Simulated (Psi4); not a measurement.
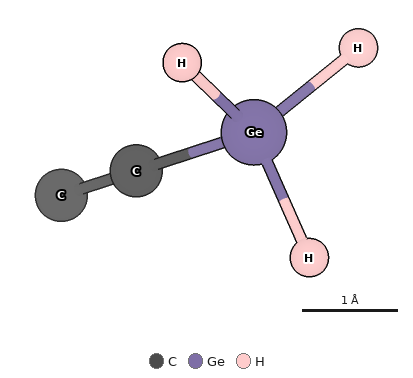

The structure as given in the input (ball-and-stick view, seen at an oblique angle). Sticks mark near contacts.

## Geometry relaxation, with input and output: C₂H₃Ge (part 1 of 4)

System: C₂H₃Ge, multiplicity 2, SMILES [C]#[C][GeH3].
Method: CAM-B3LYP/def2-SVPD, UKS (Psi4 1.11).

The geometry comes from this level: PBE0-D4/def2-TZVP.

### The input (job.py)
```python
import psi4

psi4.set_memory(1600000000)
psi4.set_num_threads(1)
psi4.core.set_output_file('output.dat', False)

molecule = psi4.geometry("""
0 2
C      1.063000    -1.993700     1.127200
C      0.554800    -1.039400     0.581600
Ge    -0.244200     0.461100    -0.277700
H     -1.482100    -0.028100    -1.035900
H      0.783700     1.059700    -1.242900
H     -0.633000     1.476400     0.801400
symmetry c1
""")

options = {'basis': 'def2-SVPD', 'reference': 'uks'}
psi4.set_options(options)

e_tot = psi4.optimize('CAM-B3LYP', molecule=molecule)
print(f'total energy {e_tot:.8f} hartree = {e_tot * 27.211386:.5f} eV')
print(molecule.to_string(dtype='xyz', units='Angstrom'))
for k, v in sorted(psi4.core.scalar_variables().items()):
    print(f'{k:45s} {v:18.10f}')
```

Launched with:
```bash
python job.py
```

### The program's output
```
gradient() will perform analytic gradient computation.

   => Loading Basis Set <=

    Name: DEF2-SVPD
    Role: ORBITAL
    Keyword: BASIS

         ---------------------------------------------------------
                                   SCF
                              UKS Reference
                        1 Threads,   1525 MiB Core
         ---------------------------------------------------------

  ==> Geometry <==

    Molecular point group: c1
    Full point group: C1

    Geometry (in Angstrom), charge = 0, multiplicity = 2:

       Center              X                  Y                   Z               Mass
    ------------   -----------------  -----------------  -----------------  -----------------
         C            1.062799591734    -1.995834637550     1.142171290941    12.000000000000
         C            0.554599591734    -1.041534637550     0.596571290941    12.000000000000
         GE          -0.244400408266     0.458965362450    -0.262728709059    73.921177761000
         H           -1.482300408266    -0.030234637550    -1.020928709059     1.007825032230
         H            0.783499591734     1.057565362450    -1.227928709059     1.007825032230
         H           -0.633200408266     1.474265362450     0.816371290941     1.007825032230

  Running in c1 symmetry.

  Rotational constants: A =      2.62999  B =      0.13000  C =      0.13000 [cm^-1]
  Rotational constants: A =  78845.07682  B =   3897.40636  C =   3897.40074 [MHz]
  Nuclear repulsion =  141.342199821380973

  Charge       = 0
  Multiplicity = 2
  Electrons    = 47
  Nalpha       = 24
  Nbeta        = 23

  ==> Algorithm <==

  SCF Algorithm Type is DF.
  DIIS enabled.
  MOM disabled.
  Fractional occupation disabled.
  Guess Type is SAD.
  Energy threshold   = 1.00e-08
  Density threshold  = 1.00e-08
  Integral threshold = 1.00e-12

  ==> Primary Basis <==

  Basis Set: DEF2-SVPD
    Blend: DEF2-SVPD
    Number of shells: 42
    Number of basis functions: 102
    Number of Cartesian functions: 110
    Spherical Harmonics?: true
    Max angular momentum: 2

  ==> DFT Potential <==

   => LibXC <=

    Version 7.1.2

   => Composite Functional: CAM-B3LYP <=

    CAM-B3LYP Hyb-GGA Exchange-Correlation Functional

    Deriv               =              1
    GGA                 =           TRUE
    Meta                =          FALSE

    Exchange Hybrid     =           TRUE
    MP2 Hybrid          =          FALSE

   => Exchange Functionals <=

    0.3500         Becke 88 [omega = 0.3300]
    0.4600   Short-range recipe for B88 functional - erf [omega = 0.3300]

   => Exact (HF) Exchange <=

    0.4600            HF,LR [omega = 0.3300]
    0.1900               HF

   => Correlation Functionals <=

    0.1900   Vosko, Wilk & Nusair (VWN5)
    0.8100   Lee, Yang & Parr

   => LibXC Density Thresholds  <==

    XC_HYB_GGA_XC_CAM_B3LYP:  1.00E-14

   => Molecular Quadrature <=

    Radial Scheme          =       TREUTLER
    Pruning Scheme         =           NONE
    Nuclear Scheme         =       TREUTLER

    Blocking Scheme        =         OCTREE
    BS radius alpha        =              1
    Pruning alpha          =              1
    Radial Points          =             75
    Spherical Points       =            302
    Total Points           =         131404
    Total Blocks           =           1054
    Max Points             =            256
    Max Functions          =            101
    Weights Tolerance      =       1.00E-15

   => Loading Basis Set <=

    Name: (DEF2-SVPD AUX)
    Role: JKFIT
    Keyword: DF_BASIS_SCF

  ==> Integral Setup <==

  DFHelper Memory: AOs need 0.113 GiB; user supplied 0.786 GiB.
  SCF_SUBTYPE=INCORE selected. In-core MEM_DF algorithm will be used.
  Using in-core AOs.

  ==> MemDFJK: Density-Fitted J/K Matrices <==

    J tasked:                   Yes
    K tasked:                   Yes
    wK tasked:                  Yes
    Omega:                3.300E-01
    Memory [MiB]:               804
    Algorithm:                 Core
    Schwarz Cutoff:           1E-12
    Mask sparsity (%):       0.5383
    Fitting Condition:        1E-10

   => Auxiliary Basis Set <=

  Basis Set: (DEF2-SVPD AUX)
    Blend: DEF2-UNIVERSAL-JKFIT
    Number of shells: 128
    Number of basis functions: 470
    Number of Cartesian functions: 609
    Spherical Harmonics?: true
    Max angular momentum: 5

  Cached 100.0% of DFT collocation blocks in 0.332 [GiB].

  Minimum eigenvalue in the overlap matrix is 1.2280948094E-04.
  Reciprocal condition number of the overlap matrix is 1.7497124535E-05.
    Using symmetric orthogonalization.

  ==> Pre-Iterations <==

  SCF Guess: Superposition of Atomic Densities via on-the-fly atomic UHF (no occupation information).

   -------------------------
    Irrep   Nso     Nmo
   -------------------------
     A        102     102
   -------------------------
    Total     102     102
   -------------------------

  ==> Iterations <==

                           Total Energy        Delta E     RMS |[F,P]|

   @DF-UKS iter SAD: -2150.80766290631436   -2.15081e+03   0.00000e+00
   @DF-UKS iter   1: -2153.15023116794464   -2.34257e+00   2.39732e-02 DIIS/ADIIS
   @DF-UKS iter   2: -2151.45307213599017    1.69716e+00   4.29195e-02 DIIS/ADIIS
   @DF-UKS iter   3: -2154.55592327059867   -3.10285e+00   2.66279e-03 DIIS/ADIIS
   @DF-UKS iter   4: -2154.56305571282974   -7.13244e-03   1.50009e-03 DIIS/ADIIS
   @DF-UKS iter   5: -2154.57513742165611   -1.20817e-02   2.92537e-04 DIIS/ADIIS
   @DF-UKS iter   6: -2154.57565933022488   -5.21909e-04   6.86276e-05 DIIS
   @DF-UKS iter   7: -2154.57577904645404   -1.19716e-04   3.76601e-05 DIIS
   @DF-UKS iter   8: -2154.57586604878452   -8.70023e-05   1.60873e-05 DIIS
   @DF-UKS iter   9: -2154.57588093113964   -1.48824e-05   4.22546e-06 DIIS
   @DF-UKS iter  10: -2154.57588128672342   -3.55584e-07   7.53374e-07 DIIS
   @DF-UKS iter  11: -2154.57588129694068   -1.02173e-08   1.70373e-07 DIIS
   @DF-UKS iter  12: -2154.57588129783562   -8.94943e-10   4.35998e-08 DIIS
   @DF-UKS iter  13: -2154.57588129787746   -4.18368e-11   9.18807e-09 DIIS
  Energy and wave function converged.

  ==> Post-Iterations <==

   Electrons on quadrature grid:
      Nalpha   =   24.0000015185 ; deviation = 1.519e-06
      Nbeta    =   23.0000013528 ; deviation = 1.353e-06
      Ntotal   =   47.0000028713 ; deviation = 2.871e-06

   @Spin Contamination Metric:   2.868104207E-02
   @S^2 Expected:                7.500000000E-01
   @S^2 Observed:                7.786810421E-01
   @S   Expected:                5.000000000E-01
   @S   Observed:                5.000000000E-01

    Orbital Energies [Eh]
    ---------------------

    Alpha Occupied:

       1A   -398.796608     2A    -49.855551     3A    -44.392095
       4A    -44.391482     5A    -44.391482     6A    -10.321996
       7A    -10.274719     8A     -6.313109     9A     -4.489686
      10A     -4.487449    11A     -4.487449    12A     -1.313691
      13A     -1.311414    14A     -1.311414    15A     -1.308712
      16A     -1.308712    17A     -0.841495    18A     -0.674413
      19A     -0.502601    20A     -0.442691    21A     -0.431168
      22A     -0.431163    23A     -0.368031    24A     -0.368027

    Alpha Virtual:

      25A      0.028695    26A      0.037523    27A      0.037531
      28A      0.056021    29A      0.097811    30A      0.097824
      31A      0.112942    32A      0.153093    33A      0.153097
      34A      0.157087    35A      0.166897    36A      0.166900
      37A      0.172893    38A      0.234670    39A      0.238254
      40A      0.238286    41A      0.292236    42A      0.292257
      43A      0.304236    44A      0.306843    45A      0.325254
      46A      0.325301    47A      0.344147    48A      0.346814
      49A      0.346833    50A      0.376503    51A      0.409593
      52A      0.409629    53A      0.435432    54A      0.435488
      55A      0.446030    56A      0.486083    57A      0.537153
      58A      0.537179    59A      0.595034    60A      0.635239
      61A      0.635258    62A      0.673403    63A      0.673431
      64A      0.709834    65A      0.758517    66A      0.758525
      67A      0.793206    68A      0.859778    69A      0.859784
      70A      0.894415    71A      1.014237    72A      1.014324
      73A      1.036385    74A      1.088633    75A      1.088683
      76A      1.099442    77A      1.210656    78A      1.284663
      79A      1.647809    80A      1.667623    81A      1.667682
      82A      1.748254    83A      1.748261    84A      1.782508
      85A      1.782533    86A      1.813083    87A      1.927554
      88A      1.927575    89A      1.997710    90A      2.066454
      91A      2.066481    92A      2.117259    93A      2.117331
      94A      2.363560    95A      2.571209    96A      2.571259
      97A      2.688309    98A      2.688390    99A      2.706485
     100A      2.809073   101A      2.809092   102A      3.183975

    Beta Occupied:

       1A   -398.796539     2A    -49.855566     3A    -44.392040
       4A    -44.391485     5A    -44.391485     6A    -10.299862
       7A    -10.274773     8A     -6.313060     9A     -4.489503
      10A     -4.487457    11A     -4.487457    12A     -1.313466
      13A     -1.311431    14A     -1.311430    15A     -1.308667
      16A     -1.308666    17A     -0.819755    18A     -0.668806
      19A     -0.476380    20A     -0.431523    21A     -0.431518
      22A     -0.353890    23A     -0.353887

    Beta Virtual:

      24A     -0.136540    25A      0.028830    26A      0.051807
      27A      0.051819    28A      0.056748    29A      0.103274
      30A      0.103292    31A      0.123038    32A      0.153104
      33A      0.153107    34A      0.158918    35A      0.167109
      36A      0.167112    37A      0.177750    38A      0.234976
      39A      0.238876    40A      0.238910    41A      0.295066
      42A      0.295092    43A      0.304644    44A      0.306814
      45A      0.330372    46A      0.330424    47A      0.346825
      48A      0.346850    49A      0.346892    50A      0.376973
      51A      0.412975    52A      0.413006    53A      0.434752
      54A      0.434811    55A      0.447993    56A      0.486561
      57A      0.539473    58A      0.539514    59A      0.613851
      60A      0.636765    61A      0.636787    62A      0.674082
      63A      0.674112    64A      0.738820    65A      0.759914
      66A      0.759924    67A      0.821906    68A      0.862642
      69A      0.862646    70A      0.900944    71A      1.023168
      72A      1.023265    73A      1.038061    74A      1.088829
      75A      1.088885    76A      1.105235    77A      1.217051
      78A      1.301622    79A      1.647347    80A      1.689835
      81A      1.689878    82A      1.765760    83A      1.765774
      84A      1.794714    85A      1.794733    86A      1.812841
      87A      1.928861    88A      1.928884    89A      1.997469
      90A      2.073269    91A      2.073297    92A      2.121778
      93A      2.121849    94A      2.394780    95A      2.597428
      96A      2.597490    97A      2.697203    98A      2.697299
      99A      2.731784   100A      2.812559   101A      2.812576
     102A      3.216500

    Final Occupation by Irrep:
              A
    DOCC [    23 ]
    SOCC [     1 ]
    NA   [    24 ]
    NB   [    23 ]

  @DF-UKS Final Energy: -2154.57588129787746

   => Energetics <=

    Nuclear Repulsion Energy =            141.3421998213809729
    One-Electron Energy =               -3278.3110230587399201
    Two-Electron Energy =                1052.6718258131465973
    DFT Exchange-Correlation Energy =     -70.2788838736650092
    Empirical Dispersion Energy =           0.0000000000000000
    VV10 Nonlocal Energy =                  0.0000000000000000
    Total Energy =                      -2154.5758812978774586

  UHF NO Occupations:
  HONO-2 :   22  A 1.9930132
  HONO-1 :   23  A 1.9930130
  HONO-0 :   24  A 1.0000000
  LUNO+0 :   25  A 0.0069870
  LUNO+1 :   26  A 0.0069868
  LUNO+2 :   27  A 0.0002748
  LUNO+3 :   28  A 0.0001309

Computation Completed

Properties will be evaluated at   0.000000,   0.000000,   0.000000 [a0]

Properties computed using the SCF density matrix

 Multipole Moments:

 ------------------------------------------------------------------------------------
     Multipole            Electronic (a.u.)      Nuclear  (a.u.)        Total (a.u.)
 ------------------------------------------------------------------------------------

 L = 1.  Multiply by 2.5417464519 to convert [e a0] to [Debye]
 Dipole X            :         -1.2207439            1.0423367           -0.1784073
 Dipole Y            :          2.2922381           -1.9572422            0.3349959
 Dipole Z            :         -1.3116852            1.1199475           -0.1917378
 Magnitude           :                                                    0.4252233

 ------------------------------------------------------------------------------------

	total time  =          7 seconds =       0.12 minutes

         ------------------------------------------------------------
                                   SCF GRAD
         ------------------------------------------------------------

  ==> Geometry <==

    Molecular point group: c1
    Full point group: C1

    Geometry (in Angstrom), charge = 0, multiplicity = 2:

       Center              X                  Y                   Z               Mass
    ------------   -----------------  -----------------  -----------------  -----------------
         C            1.062799591734    -1.995834637550     1.142171290941    12.000000000000
         C            0.554599591734    -1.041534637550     0.596571290941    12.000000000000
         GE          -0.244400408266     0.458965362450    -0.262728709059    73.921177761000
         H           -1.482300408266    -0.030234637550    -1.020928709059     1.007825032230
         H            0.783499591734     1.057565362450    -1.227928709059     1.007825032230
         H           -0.633200408266     1.474265362450     0.816371290941     1.007825032230

  Nuclear repulsion =  141.342199821380973

  ==> Basis Set <==

  Basis Set: DEF2-SVPD
    Blend: DEF2-SVPD
    Number of shells: 42
    Number of basis functions: 102
    Number of Cartesian functions: 110
    Spherical Harmonics?: true
    Max angular momentum: 2

  ==> DFJKGrad: Density-Fitted SCF Gradients <==

    Gradient:                    1
    J tasked:                  Yes
    K tasked:                  Yes
    wK tasked:                 Yes
    Omega:               3.300E-01
    Integrals threads:           1
    Memory [MiB]:             1144
    Schwarz Cutoff:          1E-12
    Fitting Condition:       1E-10

   => Auxiliary Basis Set <=

  Basis Set: (DEF2-SVPD AUX)
    Blend: DEF2-UNIVERSAL-JKFIT
    Number of shells: 128
    Number of basis functions: 470
    Number of Cartesian functions: 609
    Spherical Harmonics?: true
    Max angular momentum: 5

   => Molecular Quadrature <=

    Radial Scheme          =       TREUTLER
    Pruning Scheme         =           NONE
    Nuclear Scheme         =       TREUTLER

    Blocking Scheme        =         OCTREE
    BS radius alpha        =              1
    Pruning alpha          =              1
    Radial Points          =             75
    Spherical Points       =            302
    Total Points           =         131404
    Total Blocks           =           1054
    Max Points             =            256
    Max Functions          =            101
    Weights Tolerance      =       1.00E-15

  -Total Gradient:
     Atom            X                  Y                   Z
    ------   -----------------  -----------------  -----------------
       1       -0.004548512673     0.008541986550    -0.004893254074
       2        0.003906952158    -0.007332881355     0.004203013892
       3        0.000782351409    -0.001463560042     0.000850277723
       4       -0.000876705709    -0.000597859170    -0.000489988999
       5        0.000926341374     0.000265868557    -0.000647386455
       6       -0.000195931665     0.000598034503     0.000967185828

	total time  =          2 seconds =       0.03 minutes

    			-----------------------------------------

    			 OPTKING 3.0: for geometry optimizations

    			        with contributions from

    			-----------------------------------------

	                            ===> Fragment 1 <==

	 Z (Atomic Numbers)          Masses                          Geom
	       6.000000            12.000000          2.00840015 -3.77158086  2.15839093
	       6.000000            12.000000          1.04804134 -1.96821522  1.12735635
	      32.000000            73.921178         -0.46184984  0.86731884 -0.49648531
	       1.000000             1.007825         -2.80114181 -0.05713518 -1.92927565
	       1.000000             1.007825          1.48059965  1.99850889 -2.32044896
	       1.000000             1.007825         -1.19657535  2.78595777  1.54271816
```

Run time: the Psi4 run behind this (6 atoms in its input) needed 25 s on one thread of Intel Xeon 6975P-C (Granite Rapids). The host was shared with other jobs, which can slow a run.
